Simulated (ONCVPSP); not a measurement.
# Br: pseudopotential generation

Bromine (Br, Z = 35), core [Ar] 3d10, reference valence 4s2 4p4 (an ion of charge +1), valence charge 7. Computed at this level: ONCV potential, BLYP, fully relativistic, made with ONCVPSP 4.0.1.

**Summary**

- outcome: generated, with a ghost state
- cutoffs needed: 118 Ha and 146 Ha (the cutoffs at which the residual kinetic energy of the hardest occupied pseudo-wave falls to 1 and 0.1 mHa per electron)
- ghost test: GHOST(-) flagged for s at -79.8 eV, p3/2 at -155.9 eV, p1/2 at -158.4 eV; no localised positive-energy state flagged (flags above 300 eV left out)
- largest excitation error: -20 meV (all-electron minus pseudo) for 4s2 4p2, out of 4 test configurations
- rms error of d²Exc/dni dnj: 6.84 mHa without and 1.44 mHa with the model core
- range over which the phases arctan(r R′/R) at the test radius agree within 0.05 rad (a looser test near the poles than one of phase shifts): s: from about -2.8 Ha upwards; p3/2: over the whole range computed; p1/2: over the whole range computed; d5/2: not judged, local potential alone; d3/2: not judged, local potential alone; f7/2: not judged, local potential alone; f5/2: not judged, local potential alone
- hardware: 1 CPU thread, shared host
- wall time: 5.3 s

**Notes**

The potential has a bound ghost state, so it can't be used as it stands.

**Input**
```
# ATOM AND REFERENCE CONFIGURATION
# atsym  z   nc   nv     iexc    psfile
  Br 35.00    6    2  -106131      upf
#
#   n    l    f
    1    0    2.00
    2    0    2.00
    2    1    6.00
    3    0    2.00
    3    1    6.00
    3    2   10.00
    4    0    2.00
    4    1    4.00
#
# PSEUDOPOTENTIAL AND OPTIMIZATION
# lmax
    1
#
#   l,   rc,      ep,       ncon, nbas, qcut
    0    1.40    0.00    5   10    4.40
    1    1.20    0.00    4    8    6.50
#
# LOCAL POTENTIAL
# lloc, lpopt,  rc(5),   dvloc0
    4    5    0.80    0.00
#
# VANDERBILT-KLEINMAN-BYLANDER PROJECTORs
# l, nproj, debl
    0    2    2.20
    1    2    0.70
#
# MODEL CORE CHARGE
# icmod, fcfact, rcfact
    1    0.30    0.00
#
# LOG DERIVATIVE ANALYSIS
# epsh1, epsh2, depsh
   -3.00    5.00    0.02
#
# OUTPUT GRID
# rlmax, drl
    6.00    0.01
#
# TEST CONFIGURATIONS
# ncnf
    4
# nvcnf
#   n    l    f
    2
    4    0    2.00
    4    1    5.00
#
    2
    4    0    2.00
    4    1    3.00
#
    2
    4    0    2.00
    4    1    2.00
#
    2
    4    0    2.00
    4    1    4.50
#
```

Run as:
```bash
oncvpspr.x < Br.dat > Br.out
```

**Output (extracts)**
```
ONCVPSP  (Optimized Norm-Conservinng Vanderbilt PSeudopotential)
relativistic version 4.0.1

#   n    l    f        energy (Ha)
    1    0    2.00    -4.8979174D+02
    2    0    2.00    -6.4083342D+01
    2    1    6.00    -5.6012382D+01    -5.7759493D+01
    3    0    2.00    -9.1438192D+00
    3    1    6.00    -6.6944606D+00    -6.9460651D+00
    3    2   10.00    -2.8412081D+00    -2.8811652D+00
    4    0    2.00    -1.1123993D+00
    4    1    4.00    -6.2946591D-01    -6.5063131D-01

Reference configufation results
  iterations    29
  all-electron total energy (Ha)   -2.60657293D+03

Begin loop to  construct optimized pseudo wave functions
and semi-local pseudopoentials for all angular momenta

   Wellstate for l =  0  n =  6 kap= -1
     eigenvalue =   1.0876
     asymptotic potential =   1.5876
     half-point radius =  4.1052

Calculating optimized projector #   1

 for l=   0

    Fraction of norm inside rc  0.378593
    Optimizing pswf for qcut=   4.41 a_B^-1,  ecut=   9.71 Ha
    Residual kinetic energy error=  7.02D-03 Ha

    Energy error per electron        Cutoff
         Ha          eV             Ha
         0.01000     0.27211        9.11
         0.00100     0.02721       23.43
         0.00010     0.00272      105.45
         0.00001     0.00027      138.88

Calculating optimized projector #   2

 for l=   0

    Fraction of norm inside rc  0.066275
    Optimizing pswf for qcut=   4.41 a_B^-1,  ecut=   9.71 Ha
    Residual kinetic energy error=  6.73D-03 Ha

    Energy error per electron        Cutoff
         Ha          eV             Ha
         0.01000     0.27211        8.93
         0.00100     0.02721       43.90
         0.00010     0.00272      174.51
         0.00001     0.00027      197.95

   Wellstate for l =  1  n =  5 kap= -2
     eigenvalue =   0.0705
     asymptotic potential =   0.5705
     half-point radius =  5.5960

Calculating optimized projector #   1

 for l=   1

    Fraction of norm inside rc  0.123503
    Optimizing pswf for qcut=   6.51 a_B^-1,  ecut=  21.16 Ha
    Residual kinetic energy error=  5.66D-03 Ha

    Energy error per electron        Cutoff
         Ha          eV             Ha
         0.01000     0.27211        7.45
         0.00100     0.02721      118.45
         0.00010     0.00272      146.03
         0.00001     0.00027      205.01

Calculating optimized projector #   2

 for l=   1

    Fraction of norm inside rc  0.040138
    Optimizing pswf for qcut=   6.51 a_B^-1,  ecut=  21.16 Ha
    Residual kinetic energy error=  9.87D-04 Ha

    Energy error per electron        Cutoff
         Ha          eV             Ha
         0.01000     0.27211        3.69
         0.00100     0.02721       17.68
         0.00010     0.00272      176.21
         0.00001     0.00027      207.51

   Wellstate for l =  1  n =  5 kap=  1
     eigenvalue =   0.0494

Calculating optimized projector #   1

 for l=   1

    Fraction of norm inside rc  0.133626
    Optimizing pswf for qcut=   6.51 a_B^-1,  ecut=  21.16 Ha
    Residual kinetic energy error=  4.14D-03 Ha

    Energy error per electron        Cutoff
         Ha          eV             Ha
         0.01000     0.27211        4.58
         0.00100     0.02721      110.89
         0.00010     0.00272      143.93
         0.00001     0.00027      198.02

Calculating optimized projector #   2

 for l=   1

    Fraction of norm inside rc  0.041698
    Optimizing pswf for qcut=   6.51 a_B^-1,  ecut=  21.16 Ha
    Residual kinetic energy error=  8.63D-04 Ha

    Energy error per electron        Cutoff
         Ha          eV             Ha
         0.01000     0.27211        3.92
         0.00100     0.02721       17.08
         0.00010     0.00272      173.30
         0.00001     0.00027      202.59

Construct Vanderbilt / Kleinmman-Bylander projectors

B matrix Hermiticity error, ll=  0  kap= -1
   1   2   -1.5321D-04

  Orthonormal projector coefficients  1.9157E+01  3.9028E+00

B matrix Hermiticity error, ll=  1  kap= -2
   1   2    2.9845D-05

  Orthonormal projector coefficients -5.5222E+01  6.6425E+00

B matrix Hermiticity error, ll=  1  kap=  1
   1   2    3.1425D-05

  Orthonormal projector coefficients -5.0054E+01  6.5662E+00

 Orthonormal scalar projector coefficients, l =  1
 -5.3446E+01  6.6072E+00 -4.7097E-02  3.2174E-03

 Orthonormal spin-orbit projector coefficients, l =  1
 -4.6800E+00  1.2879E+00 -1.8973E-01  1.8716E-01

Model core correction analysis
  based on d2Exc/dn_idn_j

d2excae - all-electron derivatives

   -1.049061D-02   -5.963237D-03
   -6.539295D-03   -3.793842D-03

d2excps - pseudofunction derivatives with no core correction

   -2.119871D-02   -1.113995D-02
   -1.254738D-02   -6.848415D-03

rms 2nd derivative error    6.835374E-03

Polynomial model core charge

d2excps - pseudofunction derivatives with core correction

   -1.261004D-02   -7.233310D-03
   -7.809271D-03   -4.540046D-03

rms 2nd derivative error    1.438290E-03

Pseudoatom total energy  -13.043479

Diagnostic tests using Vanderbilt-Kleinman-Bylander pseudopotentials
  relativistic with J = L +/- 1/2 projectors

   l  kap   rcore       rmatch      e in        delta e    norm test   slope test

   0  -1   1.4067629   1.4494753  -1.1123993  -0.0000061   1.0000879   1.0001918
   0  -1   1.4067629   1.4494753   1.0876007   0.0000090   1.0002401   1.0002401

   1  -2   1.2041301   1.2406901  -0.6294659   0.0000050   1.0000581   1.0000412
   1   1   1.2041301   1.2406901  -0.6506313   0.0000365   1.0000791   1.0000743
   1  -2   1.2041301   1.2406901   0.0705341   0.0000426   1.0002510   1.0002510
   1   1   1.2041301   1.2406901   0.0639312   0.0000531   1.0002467   1.0002467

Diagnostic tests using Vanderbilt-Kleinman-Bylander pseudopotentials
  relativistic with scalar and spin-orbit non-local projectors

   l  kap   rcore       rmatch      e in        delta e    norm test   slope test

   0  -1   1.4067629   1.4494753  -1.1123993  -0.0000061   1.0000879   1.0001918
   0  -1   1.4067629   1.4494753   1.0876007   0.0000090   1.0002401   1.0002401

   1  -2   1.2041301   1.2406901  -0.6294659   0.0003331   1.0005042   0.9991573
   1   1   1.2041301   1.2406901  -0.6506313   0.0004009   1.0005217   0.9990239
   1  -2   1.2041301   1.2406901   0.0705341   0.0030054   0.9997986   0.9997986
   1   1   1.2041301   1.2406901   0.0639312   0.0031322   0.9997668   0.9997668

Ghost test for J = L + 1/2

 Testing for bound ghosts
   n   l    E NL Schr. Eq   E Basis Diag.   E Cutoff

       0                       -2.932520    225.22  WARNING - GHOST(-)
   1   0       -1.112405       -1.108110    225.22

       1                       -5.729212    206.54  WARNING - GHOST(-)
   2   1       -0.629461       -0.568746    206.54

 Testing for highly-localized positive-energy ghosts
       l    <radius>/rc     E Basis Diag.   E Cutoff

       1        0.358081       93.020570    206.54  WARNING - GHOST(+)

Ghost test for J = L - 1/2

 Testing for bound ghosts
   n   l    E NL Schr. Eq   E Basis Diag.   E Cutoff

       0                       -2.932520    225.22  WARNING - GHOST(-)
   1   0       -1.112405       -1.108110    225.22

       1                       -5.820964    206.54  WARNING - GHOST(-)
   2   1       -0.650595       -0.594902    206.54

 Testing for highly-localized positive-energy ghosts
       l    <radius>/rc     E Basis Diag.   E Cutoff

       1        0.574322       96.019953    206.54  WARNING - GHOST(+)

Test configuration 0

   n   l kap    f        eae           eps        diff
   1   0  -1  2.0000 -489.79174324
   2   0  -1  2.0000  -64.08334162
   2   1  -2  4.0000  -56.01238226
   2   1   1  2.0000  -57.75949323
   3   0  -1  2.0000   -9.14381921
   3   1  -2  4.0000   -6.69446062
   3   1   1  2.0000   -6.94606509
   3   2  -3  6.0000   -2.84120810
   3   2   2  4.0000   -2.88116519
   4   0  -1  2.0000   -1.11239933   -1.11240547   -6.14E-06
   4   1  -2  2.6667   -0.62946591   -0.62946089    5.02E-06
   4   1   1  1.3333   -0.65063131   -0.65059485    3.65E-05

    Total energies and differences
      AE_ref= -2.60657293E+03  AE_tst= -2.60657293E+03  dif=  0.00E+00
      PS_ref= -1.30434795E+01  PS_tst= -1.30434795E+01  dif=  3.55E-15
      PSP excitation error= -3.55E-15

Test configuration 1

   n   l kap    f        eae           eps        diff
   1   0  -1  2.0000 -489.37441835
   2   0  -1  2.0000  -63.66947517
   2   1  -2  4.0000  -55.59807581
   2   1   1  2.0000  -57.34511526
   3   0  -1  2.0000   -8.73235546
   3   1  -2  4.0000   -6.28311620
   3   1   1  2.0000   -6.53464764
   3   2  -3  6.0000   -2.43046513
   3   2   2  4.0000   -2.47038000
   4   0  -1  2.0000   -0.73586557   -0.73567832    1.87E-04
   4   1  -2  3.3333   -0.27733228   -0.27726719    6.51E-05
   4   1   1  1.6667   -0.29576929   -0.29566405    1.05E-04

    Total energies and differences
      AE_ref= -2.60657293E+03  AE_tst= -2.60702884E+03  dif= -4.56E-01
      PS_ref= -1.30434795E+01  PS_tst= -1.34993260E+01  dif= -4.56E-01
      PSP excitation error= -6.27E-05

Test configuration 2

   n   l kap    f        eae           eps        diff
   1   0  -1  2.0000 -490.27703251
   2   0  -1  2.0000  -64.56201430
   2   1  -2  4.0000  -56.49186969
   2   1   1  2.0000  -58.23911558
   3   0  -1  2.0000   -9.61777856
   3   1  -2  4.0000   -7.16815801
   3   1   1  2.0000   -7.41991220
   3   2  -3  6.0000   -3.31376715
   3   2   2  4.0000   -3.35380471
   4   0  -1  2.0000   -1.53340244   -1.53395925   -5.57E-04
   4   1  -2  2.0000   -1.02459320   -1.02490320   -3.10E-04
   4   1   1  1.0000   -1.04864712   -1.04894700   -3.00E-04

    Total energies and differences
      AE_ref= -2.60657293E+03  AE_tst= -2.60574153E+03  dif=  8.31E-01
      PS_ref= -1.30434795E+01  PS_tst= -1.22119606E+01  dif=  8.32E-01
      PSP excitation error= -1.18E-04

Test configuration 3

   n   l kap    f        eae           eps        diff
   1   0  -1  2.0000 -490.82116936
   2   0  -1  2.0000  -65.09592841
   2   1  -2  4.0000  -57.02702266
   2   1   1  2.0000  -58.77447572
   3   0  -1  2.0000  -10.14427858
   3   1  -2  4.0000   -7.69422040
   3   1   1  2.0000   -7.94621622
   3   2  -3  6.0000   -3.83809292
   3   2   2  4.0000   -3.87825412
   4   0  -1  2.0000   -1.98944761   -1.99104900   -1.60E-03
   4   1  -2  1.3333   -1.45418853   -1.45520168   -1.01E-03
   4   1   1  0.6667   -1.48128328   -1.48232140   -1.04E-03

    Total energies and differences
      AE_ref= -2.60657293E+03  AE_tst= -2.60449623E+03  dif=  2.08E+00
      PS_ref= -1.30434795E+01  PS_tst= -1.09660343E+01  dif=  2.08E+00
      PSP excitation error= -7.44E-04

Test configuration 4

   n   l kap    f        eae           eps        diff
   1   0  -1  2.0000 -489.57376132
   2   0  -1  2.0000  -63.86745129
   2   1  -2  4.0000  -55.79622858
   2   1   1  2.0000  -57.54329649
   3   0  -1  2.0000   -8.92939226
   3   1  -2  4.0000   -6.48010899
   3   1   1  2.0000   -6.73166837
   3   2  -3  6.0000   -2.62721943
   3   2   2  4.0000   -2.66715100
   4   0  -1  2.0000   -0.91773371   -0.91760774    1.26E-04
   4   1  -2  3.0000   -0.44727754   -0.44721938    5.82E-05
   4   1   1  1.5000   -0.46705798   -0.46696261    9.54E-05

    Total energies and differences
      AE_ref= -2.60657293E+03  AE_tst= -2.60684505E+03  dif= -2.72E-01
      PS_ref= -1.30434795E+01  PS_tst= -1.33155810E+01  dif= -2.72E-01
      PSP excitation error= -2.39E-05
```

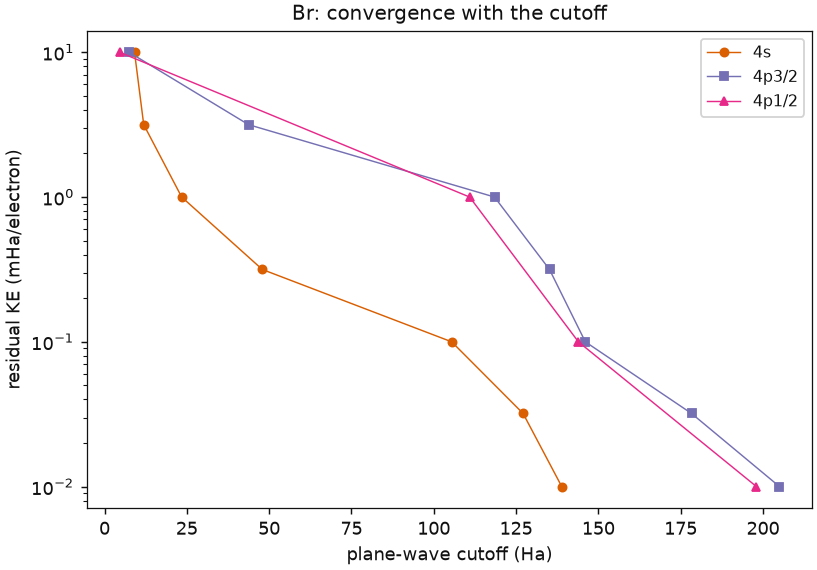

*Residual kinetic energy of the pseudo-waves (the first of each channel, and further valence shells) beyond the plane-wave cutoff, as the generator prints it.*

- Cutoffs for the occupied states: 118 Ha for 1 mHa and 146 Ha for 0.1 mHa per electron. The first is set by 4p3/2.
- Cutoffs for 1 mHa per electron: 4p3/2: 118 Ha; 4p1/2: 111 Ha; 4s: 23 Ha. The potential isn't sound: its ghost test gives GHOST(-) flagged for s at -79.8 eV, p3/2 at -155.9 eV, p1/2 at -158.4 eV; no localised positive-energy state flagged (flags above 300 eV left out).

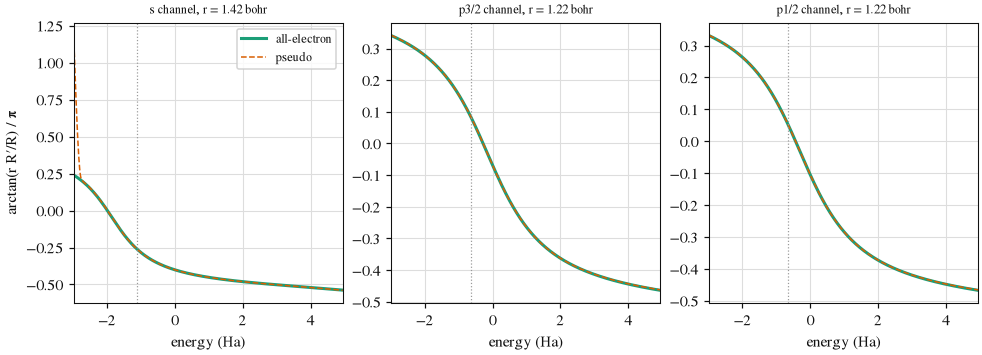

*Unwrapped phase arctan(r R′/R) in units of π against energy, all-electron (solid) and pseudo (dashed); the pseudo phase is matched to the all-electron one at the reference energy. Here R(r) is the radial function. A near-vertical step is a level narrower than the spacing of the points behind the curves. The dotted line marks the reference energy of the channel. Not drawn: d5/2: not judged; d3/2: not judged; f7/2: not judged; f5/2: not judged.*

- Ghost states: Going away from the reference energies, the phases part by more than π/2 in: s at about -2.9 Ha (below its reference energy, pseudo phase higher, at the flagged ghost). Such a step is either a state that only one of the two atoms has or an ordinary level shifted in energy. The separate test gives: GHOST(-) flagged for s at -79.8 eV, p3/2 at -155.9 eV, p1/2 at -158.4 eV; no localised positive-energy state flagged (flags above 300 eV left out). The other bound ghosts lie below the range of the plot.
- Range over which the phases agree within 0.05 rad: s: from about -2.8 Ha upwards; p3/2: over the whole range drawn; p1/2: over the whole range drawn.

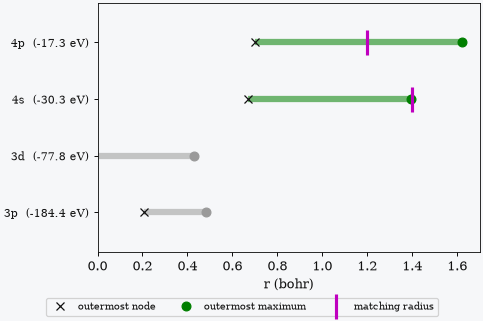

*Outer shells of the all-electron reference atom: each bar runs from the outermost node (or the nucleus) to the outermost maximum of u(r); the tick is the radius chosen for the pseudo-wave. Shells without a tick have no pseudo-wave of their own. Levels, nodes and maxima are from ld1.x, scalar-relativistic.*

- Radii against the shells: 4s: 1.40 bohr, outside the maximum; 4p: 1.20 bohr, between node and maximum.
